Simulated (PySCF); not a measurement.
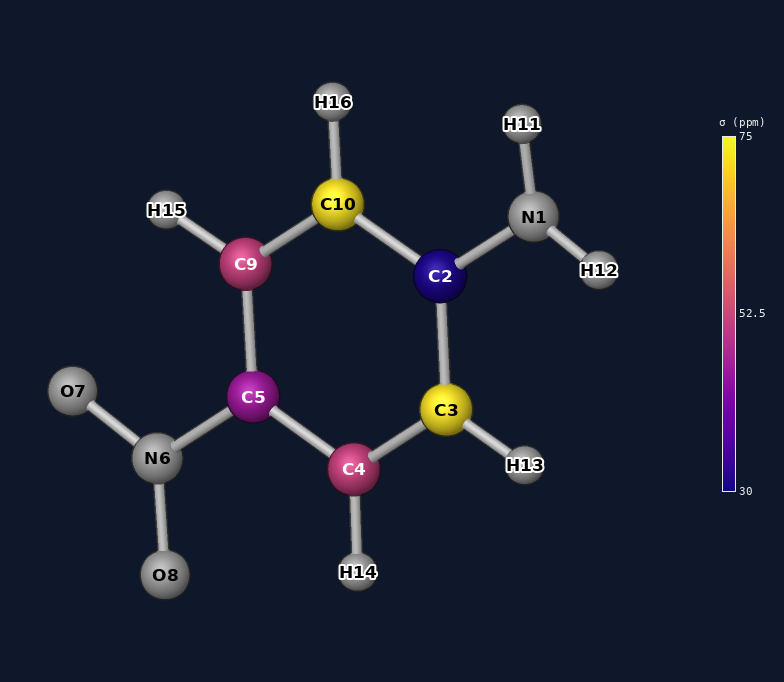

Atoms are coloured by their isotropic NMR shieldings (C only, the others grey). The geometry was computed by an optimisation with GFN2-xTB. No frequency run is at hand to confirm it as a minimum. Level of theory: GIAO PBE0/pcSseg-1 NMR shielding, non-relativistic, gas phase (PySCF 2.14.0).

Give the isotropic NMR shieldings of the C atoms atom by atom.

```csv
atom,σ (ppm)
C2,30.9
C3,72.6
C4,51.6
C5,45.6
C9,51.6
C10,72.6
```

Run time: the PBE0/pcSseg-1 NMR shielding run behind this (16 atoms in its input) took 32 s of wall time on one thread (processor not recorded).
